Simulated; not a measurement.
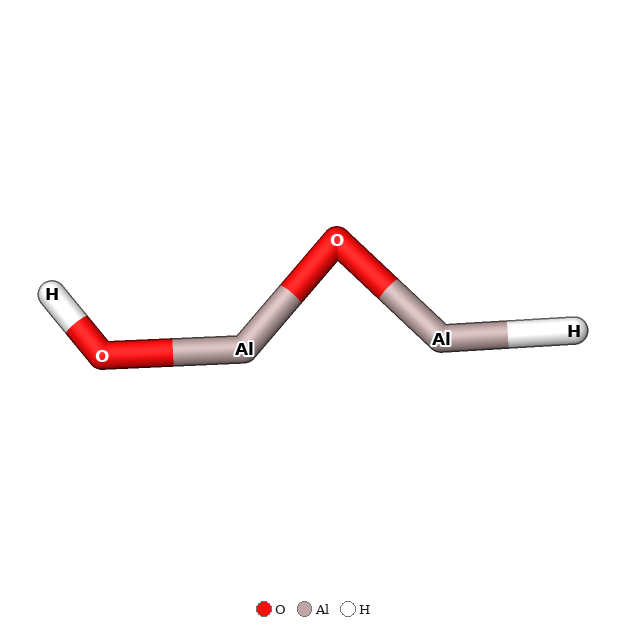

Computed geometry: PBE0-D4/def2-TZVP optimisation. No frequency run is at hand to confirm it as a minimum. Method: RKS PBE0-D4/def2-TZVPP.

Estimate the HOMO–LUMO gap.

4.47 eV.

Estimate the HOMO energy (Kohn–Sham orbital).

−6.04 eV.

Timing: the PBE0-D4/def2-TZVPP run behind this (6 atoms in its input) took 2.8 s on 2 threads of Arm Neoverse V1. The host was shared, so the time is rough. The program was a development build.
